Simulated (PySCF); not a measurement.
# B2BiH8 (Bi(BH4)2+): the cost of one run

Method: PBE, Bi def2-SVP with ECP60, B def2-SVP, H def2-SVP; scalar-relativistic core potentials, no spin–orbit coupling; program: PySCF 2.14.0.

2 further runs of the same task are left out: 2 for a known fault of the program.

## Step 1: The system as given

11 atoms, charge 1, spin multiplicity 1.

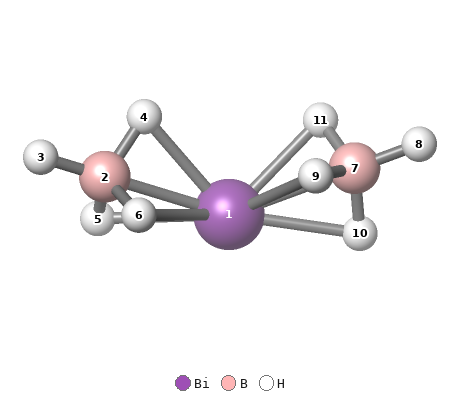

Start geometry, drawn with bismuth purple, boron pink, hydrogen white; atoms are numbered from 1 in the order of the file.

Geometry (Å):

| atom | x (Å) | y (Å) | z (Å) |
| --- | --- | --- | --- |
| Bi1 | 0.00000 | 0.00000 | 0.00000 |
| B2 | 2.12220 | 0.00000 | 0.94970 |
| H3 | 3.21750 | 0.00000 | 1.43990 |
| H4 | 1.40210 | -0.83350 | 1.54060 |
| H5 | 2.20760 | -0.30510 | -0.25940 |
| H6 | 1.61790 | 1.13860 | 1.05830 |
| B7 | -2.12220 | 0.00000 | 0.94970 |
| H8 | -3.21750 | 0.00000 | 1.43990 |
| H9 | -1.40210 | 0.83350 | 1.54060 |
| H10 | -2.20760 | 0.30510 | -0.25940 |
| H11 | -1.61790 | -1.13860 | 1.05830 |

Formal oxidation states: Bi +3.

## Step 2: SCF at the start, singlet

Contents of run.py (the lines that set the calculation):

```python
mol = gto.M(atom='''
Bi     0.00000     0.00000     0.00000
B      2.12220     0.00000     0.94970
H      3.21750     0.00000     1.43990
H      1.40210    -0.83350     1.54060
H      2.20760    -0.30510    -0.25940
H      1.61790     1.13860     1.05830
B     -2.12220     0.00000     0.94970
H     -3.21750     0.00000     1.43990
H     -1.40210     0.83350     1.54060
H     -2.20760     0.30510    -0.25940
H     -1.61790    -1.13860     1.05830''',
    basis={'Bi': 'def2-SVP', 'B': 'def2-SVP', 'H': 'def2-SVP'},
    ecp={'Bi': 'def2-SVP'},
    charge=1, spin=0)
mf = dft.RKS(mol, xc='PBE')
mf.grids.atom_grid = (50, 194)
mf = mf.density_fit()  # fitting sets: Bi def2-universal-JKFIT, B def2-universal-JKFIT, H def2-universal-JKFIT
mf.conv_tol = 1e-08; mf.max_cycle = 55
mf.kernel(dm0)  # dm0: free metal ions and neutral atoms
```

Started as:

```console
> OMP_NUM_THREADS=2 python run.py
```

**Question.** How long does this run take on 2 threads of Arm Neoverse V2, shared host, and how much memory does it need?

About 2.4 s, with a peak of 0.6 GiB.
